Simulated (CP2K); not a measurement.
# C 1s spectrum of vinylcyclopropane

The C K edge of one free molecule of vinylcyclopropane (C₅H₈), computed by linear-response time-dependent DFT in CP2K (PBE with 45 % exact exchange, aug-cc-pVDZ basis) at a relaxed geometry; the core level is corrected by the GW2X method. Each line is drawn as a Gaussian of 0.6 eV full width. Dashed lines mark the ionisation thresholds.

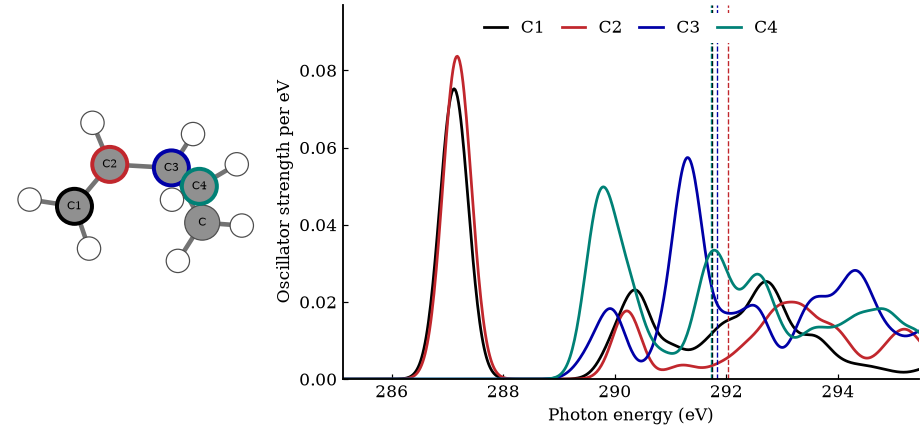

The first maxima lie at 287.1 eV for C1 (bonded to C and two H), 287.2 eV for C2 (bonded to two C and H), 289.8 eV for C4 (bonded to two C and two H) and 289.9 eV, a weak one, for C3 (bonded to three C and H). The level of C2 is the deepest: its ionisation energy, 292.0 eV, exceeds that of C4 by 0.3 eV. C4 stands for two atoms with the same bonds; the curves are for one atom. Against measured spectra such C 1s lines come out up to 2.5 eV too high, by how much varies from molecule to molecule. Vibrations aren't included. Lines above the threshold stand for a continuum and depend on the basis set.

The run (CP2K, core-level spectrum, PBEh(45%), all-electron, C5H8, 13 atoms, basis aug-cc-pVDZ) took 36 s on 2 threads of Arm Neoverse V2, shared host.
